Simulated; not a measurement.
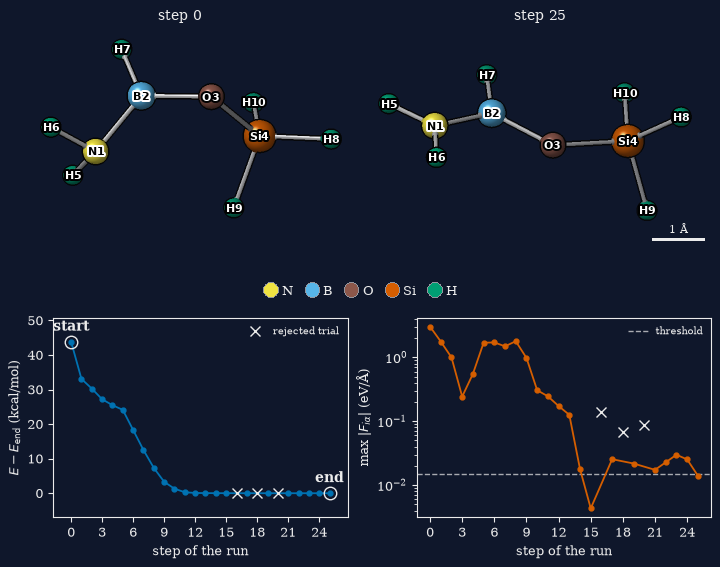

First and last geometry of a relaxation of BSiNH$_{6}$O, with the history of the run. Style: ball-and-stick. Shown at a tilt.

The run was meant to prepare an end point of a later path (inversion) calculation, from a guessed geometry; whether the relaxed structure still is that end point isn't judged here.

The calculation used RKS PBE0-D4/6-31G*.

Input file:
```yaml
crystal:
  periodic: [false, false, false]
  atoms:
    - { symbol: "N", position_ang: [-1.4549, 0.9823, -0.4343] }
    - { symbol: B, position_ang: [-0.1203, 0.9667, 0.1759] }
    - { symbol: O, position_ang: [0.146, -0.0122, 1.2046] }
    - { symbol: Si, position_ang: [0.9078, -1.3665, 0.3944] }
    - { symbol: H, position_ang: [-1.3755, 0.9145, -1.4953] }
    - { symbol: H, position_ang: [-1.873, 2.0055, -0.2799] }
    - { symbol: H, position_ang: [0.7327, 1.7611, -0.1352] }
    - { symbol: H, position_ang: [1.1995, -2.4024, 1.3753] }
    - { symbol: H, position_ang: [-0.1464, -1.9026, -0.5111] }
    - { symbol: H, position_ang: [2.0671, -0.9976, -0.2915] }
basis:
  gaussian: { orbitals: "6-31G*" }
hamiltonian:
  xc: pbe0
  dispersion: d4
relax:
  f_tol: 0.015
  max_steps: 40
output:
  orbitals: {}
```

Command:
```bash
dft run input.yaml --threads 1 --pin off --max-ram 2048MiB --backend cpu --events-out ev --progress --plain --runs-dir out
```

**Did the run converge, and what did it change?**

It converged. The largest move after the best rigid fit is that of H5, 1.81 Å. Largest moves by element: H 1.81 Å, O 1.13 Å, N 0.65 Å, B 0.49 Å, Si 0.19 Å. Some distances before and after: N1–H6 1.116 → 1.009 Å, O3–Si4 1.752 → 1.656 Å, Si4–H10 1.397 → 1.491 Å, B2–O3 1.445 → 1.375 Å. Among the angles between lasting bonds that change: B2–O3–Si4 105.9° → 130.0°, B2–N1–H6 107.0° → 122.6°, B2–N1–H5 110.2° → 122.7°. Among other motions, groups turn about B2–O3 by about 85°, O3–Si4 by about 55°. Over 22 accepted moves (25 points after the start) the energy falls by 43.8 kcal/mol. Largest force component: 3 eV/Å at the start, 0.014 eV/Å at the end. The line search rejected the trial steps at points 16, 18, 20 of the run, counted from 0. The forces were under the threshold at step 15 (counted from 0), but the run went on from there. The run took about 110 core-seconds on a shared host.
